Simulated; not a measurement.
# GeCl4: geometry relaxation

The run: geometry relaxation of GeCl4, SMILES [Cl][Ge]([Cl])([Cl])[Cl]. Method and program: B3LYP/def2-SVP, RKS.

The geometry comes from this level: PBE0-D4/def2-TZVP.

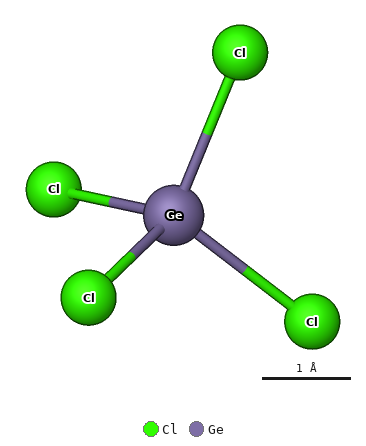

Fig. 1: The structure as given in the input (ball-and-stick view, seen at a tilt). Sticks mark near contacts. Bond lengths as drawn: Cl–Ge 2.12 Å.

## Input
```yaml
crystal:
  periodic: [false, false, false]
  atoms:
    - {symbol: Cl, position_ang: [-0.989190, -0.081580, 1.868640]}
    - {symbol: Ge, position_ang: [0.000090, -0.000040, 0.000100]}
    - {symbol: Cl, position_ang: [1.631480, -1.347370, 0.005960]}
    - {symbol: Cl, position_ang: [-1.351400, -0.535660, -1.537220]}
    - {symbol: Cl, position_ang: [0.709020, 1.964660, -0.337480]}
basis:
  gaussian: {orbitals: def2-SVP}
hamiltonian: {xc: {name: B3LYP}}
relax: {}
```

Run on 1 thread of Intel Xeon @ 2.50GHz (Skylake/Cascade Lake), 32 GiB of memory available, shared host.

Run as:
```bash
dft run input.yaml --threads 1 --pin off --max-ram 3480MiB --events-out events.jsonl --progress --plain --runs-dir runs
```

## Log
```
The last accepted step is kept in runs//last_step.txt (removed where the run ends without a failure and the disk answers)
Functional definition: B3LYP
  name "B3LYP"
  parameter a0 = 0.2
  parameter ax = 0.72
  parameter ac = 0.81
  exchange = (1 - a0 - ax)*slater_x + ax*b88_x + a0*exact_x
  correlation = (1 - ac)*vwn_rpa_c + ac*lyp_c
1008 factors; integrals over basis functions are off by at most 3.5e-4 eV
mean field evaluation 1: about -106591.7606 eV, gradient 2.7e1 eV
mean field evaluation 2: about -106590.1270 eV, gradient 4.0e1 eV
mean field evaluation 4: about -106593.1386 eV, gradient 3.7e-1 eV
mean field evaluation 8: about -106593.1464 eV, gradient 1.2e-2 eV
mean field -106593.14637487 eV, -3917.2258778467 hartree, gradient 3.4e-5 eV, S^2 0.000000; 0 other end points of the search recorded, 0 dependent functions left out
the calculation of the forces begins
reference -106593.14660276 eV, -3917.2258862218 hartree; 50, 50 occupied and 54, 54 virtual orbitals, 1008 factors
relax step   1: F+E_penalty+E_count = -106593.14637487 eV  Δ(F+E_penalty+E_count) = +0.000e0 eV  max|allowed force component| = 5.539e-1 eV/Å  Δτ_max = 0.0000 Å  (24 SCF iters, accepted)
these checks for a lower state are left out or cut short: starts, cluster_reference, orbital_swaps, neighbouring_geometries, increment
1008 factors; integrals over basis functions are off by at most 3.1e-4 eV
mean field evaluation 16: about -106593.1817 eV, gradient 7.2e-2 eV
mean field -106593.18172634 eV, -3917.2271769895 hartree, gradient 9.4e-6 eV, S^2 0.000000; 0 other end points of the search recorded, 0 dependent functions left out
the calculation of the forces begins
reference -106593.18195625 eV, -3917.2271854384 hartree; 50, 50 occupied and 54, 54 virtual orbitals, 1008 factors
relax step   2: F+E_penalty+E_count = -106593.18172634 eV  Δ(F+E_penalty+E_count) = -3.535e-2 eV  max|allowed force component| = 3.798e-3 eV/Å  Δτ_max = 0.0303 Å  (28 SCF iters, accepted)
1008 factors; integrals over basis functions are off by at most 3.1e-4 eV
mean field evaluation 32: about -106593.1817 eV, gradient 3.9e-4 eV
```

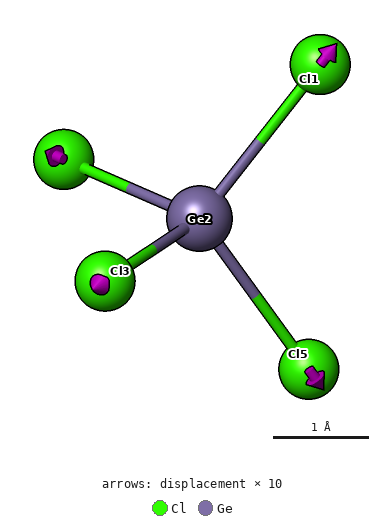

Fig. 2: The starting structure with the displacements as pink arrows, magnified 10 times (ball-and-stick view, seen at a tilt). The two geometries are laid on each other by the best rigid fit. The largest moves after the best rigid fit, 0.030 Å, are those of Cl1, Cl3, Cl4 and Cl5. Ge stays in place. Distances before and after: Cl1–Ge2 2.116 → 2.146 Å. Over 1 geometry step the energy falls by 0.035 eV. Largest force component: 0.55 eV/Å at the start, 0.0038 eV/Å at the end. (Atoms are counted from 1 in the order of the input.)

```
mean field -106593.18172634 eV, -3917.2271769895 hartree, gradient 9.4e-6 eV, S^2 0.000000; 1 other end points of the search recorded, 0 dependent functions left out
the calculation of the forces begins
reference -106593.18195625 eV, -3917.2271854384 hartree; 50, 50 occupied and 54, 54 virtual orbitals, 1008 factors
Total energy: -106593.18195625 eV, -3917.2271854384 hartree
Atom 0 at    -1.003113    -0.082813     1.895286 Å, force    -0.002138    -0.000079     0.003691 eV/Å
Atom 1 at    -0.000023     0.000024    -0.000031 Å, force    -0.000031    -0.000082     0.000012 eV/Å
Atom 2 at     1.654625    -1.366490     0.006177 Å, force     0.003387    -0.002793    -0.000127 eV/Å
Atom 3 at    -1.370750    -0.543438    -1.559238 Å, force    -0.002455    -0.000845    -0.002803 eV/Å
Atom 4 at     0.719262     1.992727    -0.342194 Å, force     0.001237     0.003798    -0.000773 eV/Å
Dipole moment:    -0.000022     0.000026    -0.000032 e Å
```

## Trajectory as extended XYZ (Å, eV, eV/Å), 2 frames, from step=1 to step=2
```
5
Properties=species:S:1:pos:R:3:forces:R:3 step=1 energy=-106593.14637
Cl   -0.9892   -0.0816    1.8686   -0.2780  -0.0232   0.5263
Ge    0.0001    0.0000    0.0001   -0.0008  -0.0004  -0.0005
Cl    1.6315   -1.3474    0.0060    0.4592  -0.3792   0.0021
Cl   -1.3514   -0.5357   -1.5372   -0.3807  -0.1512  -0.4330
Cl    0.7090    1.9647   -0.3375    0.2003   0.5539  -0.0948
5
Properties=species:S:1:pos:R:3:forces:R:3 step=2 energy=-106593.18173
Cl   -1.0031   -0.0828    1.8953   -0.0021  -0.0001   0.0037
Ge    0.0000    0.0000    0.0000    0.0000  -0.0001   0.0000
Cl    1.6546   -1.3665    0.0062    0.0034  -0.0028  -0.0001
Cl   -1.3707   -0.5434   -1.5592   -0.0025  -0.0008  -0.0028
Cl    0.7193    1.9927   -0.3422    0.0012   0.0038  -0.0008
```

## Results in brief

| quantity | value |
| --- | --- |
| outcome | converged |
| total energy | −3917.227185 hartree |
| basis functions | 104 |
| largest force | 0.004 eV/Å |
| SCF solution under orbital rotations | stable |
| dipole moment | 0.00 D |
| wall time | 17 s |
| peak memory | 0.28 GiB |
